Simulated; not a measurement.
Geometry relaxation, with input and output: Y₂N (part 1 of 2)

Y₂N (P6/mmm, 3 atoms in the cell), computed with DFT PBE, scalar-relativistic, plane waves, PAW, no spin polarisation.

The structure was made by swapping elements on the sites of another compound; it need not be a known phase. It belongs to a series of runs on one base structure; here: ThCu2 type (P6/mmm, No. 191). Figures and captions count atoms from 1; the log counts them from 0 in places.

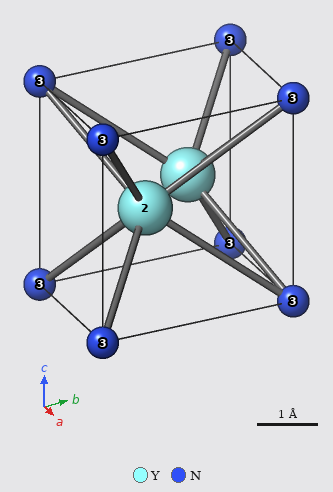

Fig. 1: The structure as given in the input (ball-and-stick view of the cell of the calculation, seen slightly off an axis; atoms are numbered from 1 in the order of the input).

### Input
```yaml
crystal:
  lattice:
    - [4.4115675372, 0.0, 0.0]
    - [-2.2057837685, 3.8205295577, 0.0]
    - [0.0, 0.0, 3.4828168268]
  atoms:
    - { symbol: "Y", position: [0.3333333333, 0.6666666667, 0.5] }
    - { symbol: "Y", position: [0.6666666667, 0.3333333333, 0.5] }
    - { symbol: "N", position: [0.0, 0.0, 0.0] }
basis:
  ecutwfc: 420
kpoints:
  mp_grid: { grid: [12, 12, 14] }
hamiltonian:
  xc: pbe
scf:
  occupations: { method: gaussian, width: 0.1 }
output:
  forces: true
  stress: true
  eigenvalues: true
relax:
  adjacent_minimum: "off"
  f_tol: 0.01
  max_steps: 80
  cell: { stress_tol: 0.05 }
```

Machine: 1 thread of Intel Xeon @ 2.50GHz (Skylake/Cascade Lake), 192 GiB of memory available, shared host.

Command:
```bash
dft run input.yaml --threads 1 --pin off --max-ram 2560MiB --backend cpu --events-out ev --progress --plain --runs-dir out
```

### What the program printed
```
Engine: dft, x86_64-unknown-linux-gnu
Pseudopotentials: kind: paw
Pseudopotential: Y, paw, valence charge 11, recommended cutoff 420 eV (normal), Y.paw
Pseudopotential: N, paw, valence charge 5, recommended cutoff 420 eV (normal), N.paw
Functional definition: PBE
  parameter kappa = 0.804
  parameter beta = 0.06672455060314922
  exchange = pbe_x(kappa = kappa, mu = beta*pi^2/3)
  correlation = pbe_c(beta = beta)
Crystal: 3 atoms, lattice volume = 58.701 Å³
Basis set: ecut = 420 eV, 1157 PW (Γ), exchange–correlation on 60×60×48 points (8 copies of the dense FFT grid, shifted against one another)
Bands: 18, of which v1, the nominal top of the filled ones, is band 14 counted from 1 (13 counted from 0)
Symmetry: 24 space group operations
Space group: P6/mmm (ITA 191), of the structure as read, at distance tolerance 3.9e-5 Å
k-points: 152 of 2016
Non-local potential: Y, projectors of the file, l = 0: 3, l = 1: 2, l = 2: 2, l = 3: 1
Non-local potential: N, projectors of the file, l = 0: 2, l = 1: 2, l = 2: 1
PAW form: soft (Blöchl's): semilocal exchange-correlation on the pseudo side does not see the compensation charge
PAW one-centre angular grid: Y, 590 points (default); XC on 64 Gauss nodes
PAW one-centre angular grid: N, 110 points (default); XC on 64 Gauss nodes
Initial density: superposition of atomic densities (neutral atoms: chi_scale 0, normalization atom), corrected by the library's trained network
Initial wavefunctions: pseudopotential atomic-orbital guess
Functional: x = pbe(κ = 0.804, μ = 0.2195149727645171), c = pbe(β = 0.06672455060314922)
SCF iter   1: F=—  HF=-8076.049163 eV  |F-HF|=—  |Δ(HF+E_count)|=         —  Δρ=9.77e-3  dr2=2.97e-2  ethr=1.77e-3  ⟨swp⟩=4.7  Hψ=12983  notcnv=0
preconditioner: auto → none  [metal: Δε(μ)=0.005 eV  Ē_g=5.377 eV  σ=0.100 eV  W_gap=0.03  n_scr=8 (ndim 8)  ℏωp=16.1 eV  f_vac=0.000  D(μ)=4.64/eV (n_scr^D=58)  sad-step TF]
SCF iter   2: F=—  HF=-8076.050697 eV  |F-HF|=—  |Δ(HF+E_count)|=   1.53e-3  Δρ=5.64e-3  dr2=1.06e-2  ethr=1.10e-4  ⟨swp⟩=1.1  Hψ=3979  notcnv=0
SCF iter   3: F=—  HF=-8076.053016 eV  |F-HF|=—  |Δ(HF+E_count)|=   2.32e-3  Δρ=5.52e-4  dr2=1.60e-4  ethr=3.93e-5  ⟨swp⟩=2.8  Hψ=4782  notcnv=0
SCF iter   4: F=—  HF=-8076.053076 eV  |F-HF|=—  |Δ(HF+E_count)|=   5.96e-5  Δρ=1.50e-4  dr2=1.73e-5  ethr=5.92e-7  ⟨swp⟩=2.5  Hψ=4508  notcnv=0
SCF iter   5: F=—  HF=-8076.053033 eV  |F-HF|=—  |Δ(HF+E_count)|=   4.27e-5  Δρ=5.22e-5  dr2=2.66e-6  ethr=6.40e-8  ⟨swp⟩=2.9  Hψ=4857  notcnv=0
SCF iter   6: F=-8076.053032 eV  HF=-8076.053032 eV  |F-HF|=1.68e-8  |Δ(HF+E_count)|=   6.52e-7  Δρ=6.97e-6  dr2=3.98e-8  ethr=3.70e-10  ⟨swp⟩=3.2  Hψ=11099  notcnv=0
the search or the solves at the SCF's close seem to have found levels that the self-consistency loop had missed (the run counts 1). By its estimate they hold under 1e-12 electrons; where the run keeps them, the occupations were computed again with them
SCF 1 converged in 6 iterations: F = -8076.053032 eV  dr2 = 3.98e-8
  greatest PAW one-centre occupation: 0.992 electrons in one spin orbital (limit 2), on the Y atom at site 1 (counted from 0), in its partial waves of l = 0
relax step   1: F+E_penalty+E_count = -8076.05303218 eV  Δ(F+E_penalty+E_count) = +0.000e0 eV  max|allowed force component| = 2.005e-17 eV/Å  Δτ_max = 0.0000 Å  P = +0.384 GPa  Ω = 58.701 Å³  (6 SCF iters, dr2 threshold 1.00e-7 eV, accepted)
Crystal: 3 atoms, lattice volume = 57.989 Å³
Basis set: ecut = 420 eV, 1133 PW (Γ), exchange–correlation on 60×60×48 points (8 copies of the dense FFT grid, shifted against one another)
Initial density: handed on by an earlier stage of this run
Initial wavefunctions: those handed on with the density
iter 1 solved again at ethr=5.74e-4 eV; its pass at ethr=3.10e-3 eV (dr2=1.55e-1 eV) is discarded
SCF iter   1: F=—  HF=-8076.430849 eV  |F-HF|=—  |Δ(HF+E_count)|=         —  Δρ=1.22e-2  dr2=1.57e-1  ethr=5.74e-4  ⟨swp⟩=1.0  Hψ=17595  notcnv=0
preconditioner: auto → none  [metal: Δε(μ)=0.006 eV  Ē_g=5.366 eV  σ=0.100 eV  W_gap=0.03  n_scr=8 (ndim 8)  ℏωp=16.2 eV  f_vac=0.000  D(μ)=4.99/eV (n_scr^D=58)]
SCF iter   2: F=—  HF=-8076.389864 eV  |F-HF|=—  |Δ(HF+E_count)|=   4.10e-2  Δρ=2.72e-3  dr2=2.75e-3  ethr=5.74e-4  ⟨swp⟩=3.0  Hψ=5189  notcnv=0
SCF iter   3: F=—  HF=-8076.389405 eV  |F-HF|=—  |Δ(HF+E_count)|=   4.59e-4  Δρ=1.16e-3  dr2=3.70e-4  ethr=1.02e-5  ⟨swp⟩=2.2  Hψ=4851  notcnv=0
SCF iter   4: F=—  HF=-8076.389460 eV  |F-HF|=—  |Δ(HF+E_count)|=   5.54e-5  Δρ=2.23e-4  dr2=1.42e-5  ethr=1.37e-6  ⟨swp⟩=1.8  Hψ=3261  notcnv=0
SCF iter   5: F=—  HF=-8076.389457 eV  |F-HF|=—  |Δ(HF+E_count)|=   3.92e-6  Δρ=2.31e-5  dr2=1.66e-7  ethr=5.24e-8  ⟨swp⟩=2.4  Hψ=4053  notcnv=0
SCF iter   6: F=-8076.389457 eV  HF=-8076.389457 eV  |F-HF|=2.00e-11  |Δ(HF+E_count)|=   1.20e-7  Δρ=2.65e-6  dr2=2.94e-9  ethr=6.17e-10  ⟨swp⟩=2.1  Hψ=10170  notcnv=0
the search or the solves at the SCF's close seem to have found levels that the self-consistency loop had missed (the run counts 1). By its estimate they hold under 1e-12 electrons; where the run keeps them, the occupations were computed again with them
SCF 2 converged in 6 iterations: F = -8076.389457 eV  dr2 = 2.94e-9
relax step   2: F+E_penalty+E_count = -8076.38945669 eV  Δ(F+E_penalty+E_count) = -3.364e-1 eV  max|allowed force component| = 1.773e-17 eV/Å  Δτ_max = 0.0000 Å  P = -0.195 GPa  Ω = 57.989 Å³  energy of the carried Pulay correction = +7.756e-4 eV  (6 SCF iters, dr2 threshold 3.00e-7 eV, accepted)
Crystal: 3 atoms, lattice volume = 56.700 Å³
Basis set: ecut = 420 eV, 1121 PW (Γ), exchange–correlation on 60×60×48 points (8 copies of the dense FFT grid, shifted against one another)
iter 1 solved again at ethr=6.42e-4 eV; its pass at ethr=3.10e-3 eV (dr2=1.73e-1 eV) is discarded
SCF iter   1: F=—  HF=-8076.639899 eV  |F-HF|=—  |Δ(HF+E_count)|=         —  Δρ=1.34e-2  dr2=1.75e-1  ethr=6.42e-4  ⟨swp⟩=1.0  Hψ=17708  notcnv=0
preconditioner: auto → none  [metal: Δε(μ)=0.002 eV  Ē_g=5.330 eV  σ=0.100 eV  W_gap=0.01  n_scr=8 (ndim 8)  ℏωp=16.4 eV  f_vac=0.000  D(μ)=4.22/eV (n_scr^D=44)]
SCF iter   2: F=—  HF=-8076.592754 eV  |F-HF|=—  |Δ(HF+E_count)|=   4.71e-2  Δρ=2.57e-3  dr2=1.56e-3  ethr=6.42e-4  ⟨swp⟩=3.0  Hψ=5192  notcnv=0
SCF iter   3: F=—  HF=-8076.592618 eV  |F-HF|=—  |Δ(HF+E_count)|=   1.36e-4  Δρ=1.13e-3  dr2=3.06e-4  ethr=5.78e-6  ⟨swp⟩=2.2  Hψ=4691  notcnv=0
SCF iter   4: F=—  HF=-8076.592674 eV  |F-HF|=—  |Δ(HF+E_count)|=   5.63e-5  Δρ=3.98e-4  dr2=3.82e-5  ethr=1.13e-6  ⟨swp⟩=1.0  Hψ=2736  notcnv=0
SCF iter   5: F=—  HF=-8076.592667 eV  |F-HF|=—  |Δ(HF+E_count)|=   6.86e-6  Δρ=6.97e-5  dr2=1.06e-6  ethr=1.41e-7  ⟨swp⟩=1.9  Hψ=3572  notcnv=0
SCF iter   6: F=-8076.592667 eV  HF=-8076.592667 eV  |F-HF|=1.22e-9  |Δ(HF+E_count)|=   2.01e-7  Δρ=6.80e-6  dr2=8.43e-9  ethr=1.11e-9  ⟨swp⟩=5.0  Hψ=11733  notcnv=0
SCF 3 converged in 6 iterations: F = -8076.592667 eV  dr2 = 8.43e-9
relax step   3: F+E_penalty+E_count = -8076.59266739 eV  Δ(F+E_penalty+E_count) = -2.032e-1 eV  max|allowed force component| = 1.619e-17 eV/Å  Δτ_max = 0.0000 Å  P = +0.425 GPa  Ω = 56.700 Å³  energy of the carried Pulay correction = +2.111e-3 eV  (6 SCF iters, dr2 threshold 3.00e-7 eV, accepted)
Crystal: 3 atoms, lattice volume = 55.913 Å³
Basis set: ecut = 420 eV, 1107 PW (Γ), exchange–correlation on 60×60×48 points (8 copies of the dense FFT grid, shifted against one another)
iter 1 solved again at ethr=1.20e-3 eV; its pass at ethr=3.10e-3 eV (dr2=3.25e-1 eV) is discarded
SCF iter   1: F=—  HF=-8076.690569 eV  |F-HF|=—  |Δ(HF+E_count)|=         —  Δρ=1.87e-2  dr2=3.28e-1  ethr=1.20e-3  ⟨swp⟩=1.0  Hψ=17853  notcnv=0
preconditioner: auto → none  [metal: Δε(μ)=0.013 eV  Ē_g=5.292 eV  σ=0.100 eV  W_gap=0.07  n_scr=8 (ndim 8)  ℏωp=16.5 eV  f_vac=0.000  D(μ)=4.39/eV (n_scr^D=56)]
SCF iter   2: F=—  HF=-8076.639354 eV  |F-HF|=—  |Δ(HF+E_count)|=   5.12e-2  Δρ=3.75e-3  dr2=4.90e-3  ethr=1.20e-3  ⟨swp⟩=2.0  Hψ=3088  notcnv=0
SCF iter   3: F=—  HF=-8076.639139 eV  |F-HF|=—  |Δ(HF+E_count)|=   2.15e-4  Δρ=1.73e-3  dr2=1.42e-3  ethr=1.82e-5  ⟨swp⟩=2.2  Hψ=4366  notcnv=0
SCF iter   4: F=—  HF=-8076.639130 eV  |F-HF|=—  |Δ(HF+E_count)|=   9.48e-6  Δρ=2.19e-4  dr2=1.77e-5  ethr=5.27e-6  ⟨swp⟩=1.8  Hψ=2941  notcnv=0
SCF iter   5: F=—  HF=-8076.639135 eV  |F-HF|=—  |Δ(HF+E_count)|=   5.30e-6  Δρ=7.16e-5  dr2=1.06e-6  ethr=6.56e-8  ⟨swp⟩=2.7  Hψ=4755  notcnv=0
SCF iter   6: F=-8076.639137 eV  HF=-8076.639137 eV  |F-HF|=2.02e-8  |Δ(HF+E_count)|=   1.97e-6  Δρ=1.01e-5  dr2=4.95e-8  ethr=1.11e-9  ⟨swp⟩=5.2  Hψ=12191  notcnv=0
SCF 4 converged in 6 iterations: F = -8076.639137 eV  dr2 = 4.95e-8
relax step   4: F+E_penalty+E_count = -8076.63913701 eV  Δ(F+E_penalty+E_count) = -4.647e-2 eV  max|allowed force component| = 6.939e-18 eV/Å  Δτ_max = 0.0000 Å  P = +1.649 GPa  Ω = 55.913 Å³  energy of the carried Pulay correction = +2.970e-3 eV  (6 SCF iters, dr2 threshold 3.00e-7 eV, accepted)
Crystal: 3 atoms, lattice volume = 57.231 Å³
iter 1 solved again at ethr=2.04e-4 eV; its pass at ethr=3.10e-3 eV (dr2=5.52e-2 eV) is discarded
SCF iter   1: F=—  HF=-8076.653479 eV  |F-HF|=—  |Δ(HF+E_count)|=         —  Δρ=7.09e-3  dr2=5.57e-2  ethr=2.04e-4  ⟨swp⟩=1.0  Hψ=16113  notcnv=0
preconditioner: auto → none  [metal: Δε(μ)=0.013 eV  Ē_g=5.268 eV  σ=0.100 eV  W_gap=0.07  n_scr=8 (ndim 8)  ℏωp=16.3 eV  f_vac=0.000  D(μ)=4.25/eV (n_scr^D=44)]
SCF iter   2: F=—  HF=-8076.647423 eV  |F-HF|=—  |Δ(HF+E_count)|=   6.06e-3  Δρ=1.45e-3  dr2=1.90e-3  ethr=2.04e-4  ⟨swp⟩=1.0  Hψ=2743  notcnv=0
SCF iter   3: F=—  HF=-8076.647231 eV  |F-HF|=—  |Δ(HF+E_count)|=   1.92e-4  Δρ=6.11e-4  dr2=2.02e-4  ethr=7.03e-6  ⟨swp⟩=1.1  Hψ=2750  notcnv=0
SCF iter   4: F=—  HF=-8076.647251 eV  |F-HF|=—  |Δ(HF+E_count)|=   2.06e-5  Δρ=1.42e-4  dr2=5.36e-6  ethr=7.48e-7  ⟨swp⟩=1.7  Hψ=2892  notcnv=0
iter 5 did not close the SCF: its close was put off for the readings that it lacked (scf_convergence_deferred on its scf_iter line)
SCF iter   5: F=-8076.647256 eV  HF=-8076.647256 eV  |F-HF|=1.46e-7  |Δ(HF+E_count)|=   4.57e-6  Δρ=2.46e-5  dr2=1.57e-7  ethr=1.99e-8  ⟨swp⟩=2.1  Hψ=3812  notcnv=0
SCF iter   6: F=-8076.647256 eV  HF=-8076.647256 eV  |F-HF|=2.70e-8  |Δ(HF+E_count)|=   1.91e-7  Δρ=6.75e-6  dr2=3.43e-8  ethr=5.82e-10  ⟨swp⟩=2.0  Hψ=9035  notcnv=0
SCF 5 converged in 6 iterations: F = -8076.647256 eV  dr2 = 3.43e-8
relax step   5: F+E_penalty+E_count = -8076.64725585 eV  Δ(F+E_penalty+E_count) = -8.119e-3 eV  max|allowed force component| = 1.465e-17 eV/Å  Δτ_max = 0.0000 Å  P = +0.314 GPa  Ω = 57.231 Å³  energy of the carried Pulay correction = +1.676e-3 eV  (6 SCF iters, dr2 threshold 3.00e-7 eV, accepted)
Crystal: 3 atoms, lattice volume = 57.655 Å³
iter 1 solved again at ethr=3.19e-6 eV; its pass at ethr=3.10e-3 eV (dr2=8.62e-4 eV) is discarded
SCF iter   1: F=—  HF=-8076.647660 eV  |F-HF|=—  |Δ(HF+E_count)|=         —  Δρ=1.03e-3  dr2=1.02e-3  ethr=3.19e-6  ⟨swp⟩=2.0  Hψ=15740  notcnv=0
preconditioner: auto → none  [metal: Δε(μ)=0.006 eV  Ē_g=5.208 eV  σ=0.100 eV  W_gap=0.04  n_scr=8 (ndim 8)  ℏωp=16.2 eV  f_vac=0.000  D(μ)=4.39/eV (n_scr^D=44)]
SCF iter   2: F=—  HF=-8076.647516 eV  |F-HF|=—  |Δ(HF+E_count)|=   1.44e-4  Δρ=4.04e-4  dr2=1.28e-4  ethr=3.19e-6  ⟨swp⟩=1.1  Hψ=2748  notcnv=0
SCF iter   3: F=—  HF=-8076.647516 eV  |F-HF|=—  |Δ(HF+E_count)|=   3.34e-7  Δρ=1.48e-4  dr2=8.01e-6  ethr=4.72e-7  ⟨swp⟩=1.1  Hψ=2748  notcnv=0
SCF iter   4: F=—  HF=-8076.647516 eV  |F-HF|=—  |Δ(HF+E_count)|=   3.23e-8  Δρ=3.40e-5  dr2=5.49e-7  ethr=2.97e-8  ⟨swp⟩=2.7  Hψ=4351  notcnv=0
iter 5 did not close the SCF: its close was put off for the readings that it lacked (scf_convergence_deferred on its scf_iter line)
SCF iter   5: F=-8076.647516 eV  HF=-8076.647516 eV  |F-HF|=8.68e-9  |Δ(HF+E_count)|=   1.75e-7  Δρ=7.26e-6  dr2=2.25e-8  ethr=2.03e-9  ⟨swp⟩=2.5  Hψ=3872  notcnv=0
SCF iter   6: F=-8076.647516 eV  HF=-8076.647516 eV  |F-HF|=1.36e-10  |Δ(HF+E_count)|=   1.75e-8  Δρ=1.18e-6  dr2=6.65e-10  ethr=8.35e-11  ⟨swp⟩=2.0  Hψ=8296  notcnv=0
SCF 6 converged in 6 iterations: F = -8076.647516 eV  dr2 = 6.65e-10
relax step   6: F+E_penalty+E_count = -8076.64751618 eV  Δ(F+E_penalty+E_count) = -2.603e-4 eV  max|allowed force component| = 9.252e-18 eV/Å  Δτ_max = 0.0000 Å  P = +0.026 GPa  Ω = 57.655 Å³  energy of the carried Pulay correction = +1.276e-3 eV  (6 SCF iters, dr2 threshold 3.00e-7 eV, accepted)
Crystal: 3 atoms, lattice volume = 57.708 Å³
iter 1 solved again at ethr=7.42e-8 eV; its pass at ethr=3.10e-3 eV (dr2=2.00e-5 eV) is discarded
SCF iter   1: F=—  HF=-8076.647479 eV  |F-HF|=—  |Δ(HF+E_count)|=         —  Δρ=2.15e-4  dr2=3.05e-5  ethr=7.42e-8  ⟨swp⟩=2.0  Hψ=15560  notcnv=0
preconditioner: auto → none  [metal: Δε(μ)=0.006 eV  Ē_g=5.196 eV  σ=0.100 eV  W_gap=0.03  n_scr=8 (ndim 8)  ℏωp=16.2 eV  f_vac=0.000  D(μ)=4.42/eV (n_scr^D=44)]
SCF iter   2: F=—  HF=-8076.647484 eV  |F-HF|=—  |Δ(HF+E_count)|=   5.12e-6  Δρ=5.12e-5  dr2=1.17e-6  ethr=7.42e-8  ⟨swp⟩=3.0  Hψ=4801  notcnv=0
SCF iter   3: F=—  HF=-8076.647486 eV  |F-HF|=—  |Δ(HF+E_count)|=   1.41e-6  Δρ=2.44e-5  dr2=1.82e-7  ethr=4.34e-9  ⟨swp⟩=1.0  Hψ=2736  notcnv=0
iter 4 did not close the SCF: its close was put off for the readings that it lacked (scf_convergence_deferred on its scf_iter line)
SCF iter   4: F=-8076.647486 eV  HF=-8076.647486 eV  |F-HF|=7.70e-10  |Δ(HF+E_count)|=   1.41e-8  Δρ=2.44e-6  dr2=1.86e-9  ethr=6.76e-10  ⟨swp⟩=2.0  Hψ=3558  notcnv=0
iter 5 did not close the SCF: its close was put off for the readings that it lacked (scf_convergence_deferred on its scf_iter line)
SCF iter   5: F=-8076.647486 eV  HF=-8076.647486 eV  |F-HF|=3.09e-11  |Δ(HF+E_count)|=   1.23e-9  Δρ=4.83e-7  dr2=9.24e-11  ethr=6.90e-12  ⟨swp⟩=2.7  Hψ=4492  notcnv=0
SCF iter   6: F=-8076.647486 eV  HF=-8076.647486 eV  |F-HF|=7.28e-12  |Δ(HF+E_count)|=  5.82e-11  Δρ=7.97e-8  dr2=5.31e-12  ethr=1.00e-12  ⟨swp⟩=1.3  Hψ=6658  notcnv=0
SCF 7 converged in 6 iterations: F = -8076.647486 eV  dr2 = 5.31e-12
relax step   7: F+E_penalty+E_count = -8076.64748566 eV  Δ(F+E_penalty+E_count) = +3.052e-5 eV  max|allowed force component| = 9.252e-18 eV/Å  Δτ_max = 0.0000 Å  P = +0.000 GPa  Ω = 57.708 Å³  energy of the carried Pulay correction = +1.227e-3 eV  (6 SCF iters, dr2 threshold 9.54e-9 eV, accepted)
Basis set: ecut = 420 eV, 1121 PW (Γ), exchange–correlation on 64×64×48 points (8 copies of the dense FFT grid, shifted against one another)
Initial wavefunctions: pseudopotential atomic-orbital guess (no wavefunctions were taken with the density)
iter 1 solved again at ethr=4.82e-7 eV; its pass at ethr=3.10e-3 eV (dr2=1.30e-4 eV) is discarded
SCF iter   1: F=—  HF=-8076.653242 eV  |F-HF|=—  |Δ(HF+E_count)|=         —  Δρ=3.97e-4  dr2=1.39e-5  ethr=4.82e-7  ⟨swp⟩=3.2  Hψ=19503  notcnv=0
preconditioner: auto → none  [metal: Δε(μ)=0.007 eV  Ē_g=5.196 eV  σ=0.100 eV  W_gap=0.04  n_scr=8 (ndim 8)  ℏωp=16.2 eV  f_vac=0.000  D(μ)=4.43/eV (n_scr^D=56)]
SCF iter   2: F=—  HF=-8076.653281 eV  |F-HF|=—  |Δ(HF+E_count)|=   3.87e-5  Δρ=1.95e-4  dr2=2.11e-6  ethr=5.13e-8  ⟨swp⟩=2.0  Hψ=3422  notcnv=0
SCF iter   3: F=—  HF=-8076.653300 eV  |F-HF|=—  |Δ(HF+E_count)|=   1.95e-5  Δρ=2.26e-5  dr2=5.91e-8  ethr=7.81e-9  ⟨swp⟩=2.0  Hψ=3583  notcnv=0
SCF iter   4: F=—  HF=-8076.653300 eV  |F-HF|=—  |Δ(HF+E_count)|=   2.82e-7  Δρ=3.19e-6  dr2=3.44e-9  ethr=2.19e-10  ⟨swp⟩=2.0  Hψ=3592  notcnv=0
SCF iter   5: F=—  HF=-8076.653300 eV  |F-HF|=—  |Δ(HF+E_count)|=   2.48e-9  Δρ=6.99e-7  dr2=2.68e-10  ethr=1.27e-11  ⟨swp⟩=2.5  Hψ=4561  notcnv=0
SCF iter   6: F=-8076.653300 eV  HF=-8076.653300 eV  |F-HF|=9.09e-13  |Δ(HF+E_count)|=  4.55e-11  Δρ=1.83e-7  dr2=1.15e-11  ethr=1.00e-12  ⟨swp⟩=5.2  Hψ=11130  notcnv=0
SCF 8 converged in 6 iterations: F = -8076.653300 eV  dr2 = 1.15e-11
```

Run time: the PBE cell relaxation behind this (3 atoms in its input) took 2.7 min on one thread of Intel Xeon Platinum 8259CL (Skylake/Cascade Lake). The machine was shared with other jobs. The program was a development build.
